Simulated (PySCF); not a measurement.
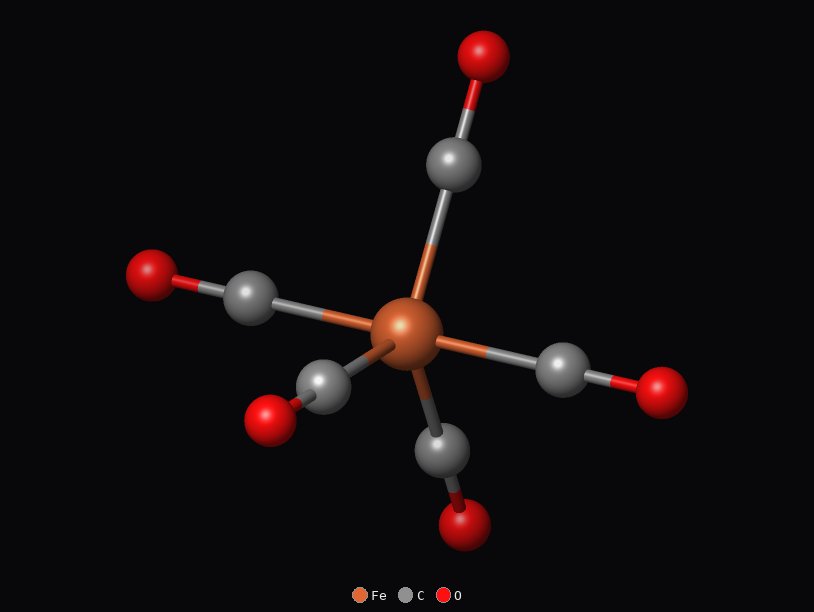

A ball-and-stick model of a molecule.

The species is neutral and a spin singlet. Computed geometry: PBE0-D3(BJ)/def2-SVP optimisation. No frequency run is at hand to confirm it as a minimum.

What does the picture show?

Formula C5FeO5. Its SMILES string is `[O+]#[C-]->[Fe](<-[C-]#[O+])(<-[C-]#[O+])(<-[C-]#[O+])<-[C-]#[O+]`. Coordination: 1 Fe trigonal bipyramidal; 5 C linear.

The parts below concern this one geometry. Atoms keep their numbers from picture to picture.

**Shape**

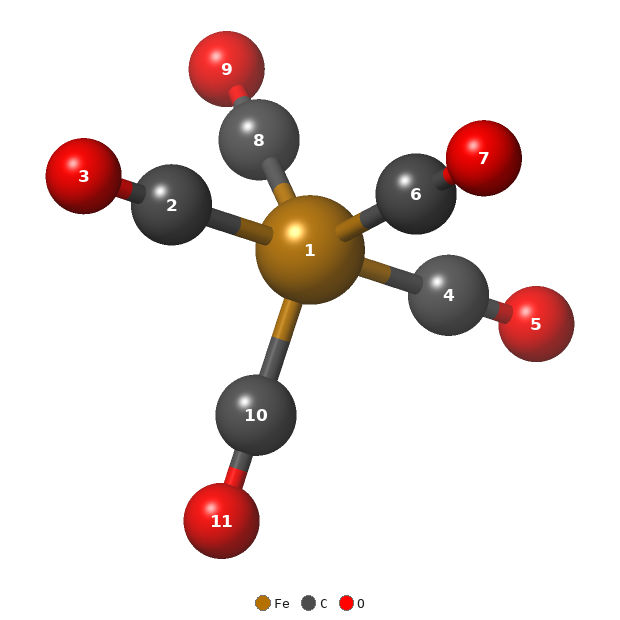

Numbered structure. No frequency run is at hand to confirm it as a minimum.

Which atoms are bonded, and how long are the bonds?

```json
{"bond": "Fe1–C2", "length (Å)": "1.797"}
{"bond": "Fe1–C4", "length (Å)": "1.798"}
{"bond": "Fe1–C6", "length (Å)": "1.788"}
{"bond": "Fe1–C8", "length (Å)": "1.789"}
{"bond": "Fe1–C10", "length (Å)": "1.789"}
{"bond": "C2–O3", "length (Å)": "1.139"}
{"bond": "C4–O5", "length (Å)": "1.139"}
{"bond": "C6–O7", "length (Å)": "1.143"}
{"bond": "C8–O9", "length (Å)": "1.143"}
{"bond": "C10–O11", "length (Å)": "1.143"}
```

**NMR shielding**

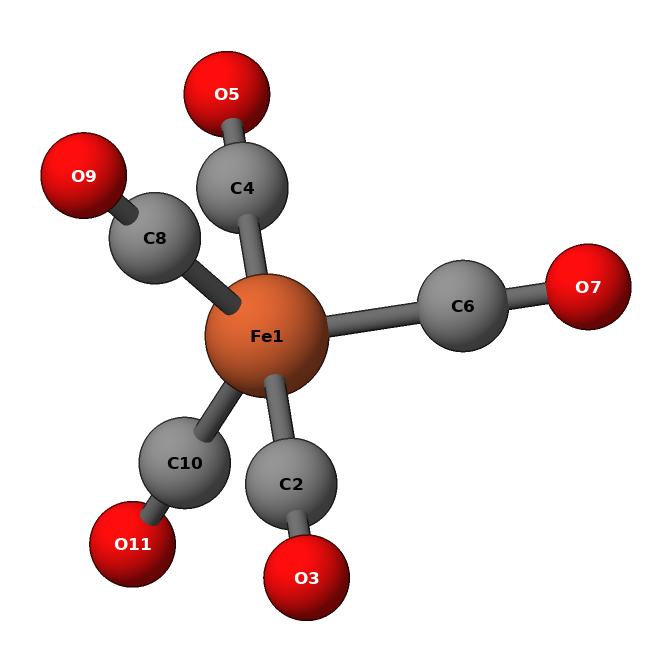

No frequency run is at hand to confirm it as a minimum. Level of theory: GIAO PBE0/pcSseg-1 (pcSseg-2 on Fe) NMR shielding, non-relativistic, gas phase (PySCF 2.14.0). Principal shieldings σ11 ≤ σ22 ≤ σ33, span Ω = σ33 − σ11, skew κ = 3(σiso − σ22)/Ω.

Give the shielding tensors of the C atoms.

| atom | σ11 | σ22 | σ33 | σiso | Ω | κ |
| --- | --- | --- | --- | --- | --- | --- |
| C2, C4 | −203.8 | −203.6 | 227.3 | −60.0 | 431.1 | 1.00 |
| C6, C8, C10 | −194.5 | −192.4 | 260.3 | −42.2 | 454.9 | 0.99 |

Shieldings and span in ppm.

**Quadrupole coupling**

No frequency run is at hand to confirm it as a minimum. Electric field gradients from the ground-state density, PBE0/pcSseg-1 (pcSseg-2 on Fe) (PySCF 2.14.0), non-relativistic apart from any core potentials.

Give the largest field-gradient component, the quadrupole coupling constant and the asymmetry for 17O at O3 (Q = −25.6 mb), 17O at O7 (Q = −25.6 mb), 17O at O9 (Q = −25.6 mb).

```json
{"atom": "O3", "V_zz (a.u.)": "−0.230", "e²qQ/h (MHz)": "1.38", "η": "0.03"}
{"atom": "O7", "V_zz (a.u.)": "0.303", "e²qQ/h (MHz)": "−1.82", "η": "0.56"}
{"atom": "O9", "V_zz (a.u.)": "0.305", "e²qQ/h (MHz)": "−1.83", "η": "0.55"}
```

**Electronic properties**

No frequency run is at hand to confirm it as a minimum. Method: PBE0/pcSseg-1 (pcSseg-2 on Fe), gas phase (PySCF 2.14.0).

Computed properties:

- dipole moment: 0.00 D
- HOMO energy (Kohn–Sham orbital): −7.41 eV
- LUMO energy (Kohn–Sham orbital): −1.26 eV
- HOMO–LUMO gap: 6.15 eV

Of two timed runs behind this (inputs of 11 atoms), the shorter took 62 s of wall time and the longer 94 s, on one thread (processor not recorded). Among them: PBE0-D3(BJ)/def2-SVP geometry optimisation, 94 s.
